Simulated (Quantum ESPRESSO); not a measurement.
# BN: electron bands

A single layer of BN with a hexagonal cell, flat; a = 2.511 Å in the plane. The plot shows bands computed with PBE in Quantum ESPRESSO (a plane-wave cutoff of 980 eV). Dots are the computed points. Zero is the top of the valence band.

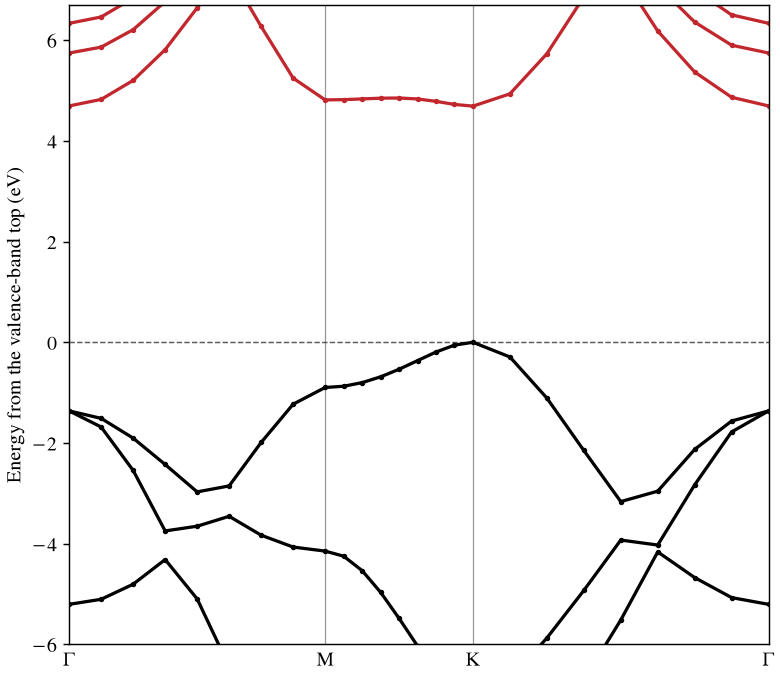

**Where on the path does the valence band peak?** At K.

**Where is the bottom of the conduction band?** At K.

**Is the gap on this path direct, and how large is it?** Direct, 4.69 eV.

Gaps from PBE tend to fall short of measured ones, often by a third or more.

Measured cost of this study's runs, whether or not they are used above (Quantum ESPRESSO's pw.x, PBE, BN, 2 atoms, cutoff 72 Ry), all on 4 MPI ranks of Arm Neoverse V2, shared host:

| run | k-mesh | wall time |
| --- | --- | --- |
| SCF | 15×15×1 | 4.8 s |
| bands at fixed density | – | 2.7 s |

Each time is that of one step. Some steps read the files of earlier runs, which need not all be listed here.

[This study's Quantum ESPRESSO runs used version 7.5.]
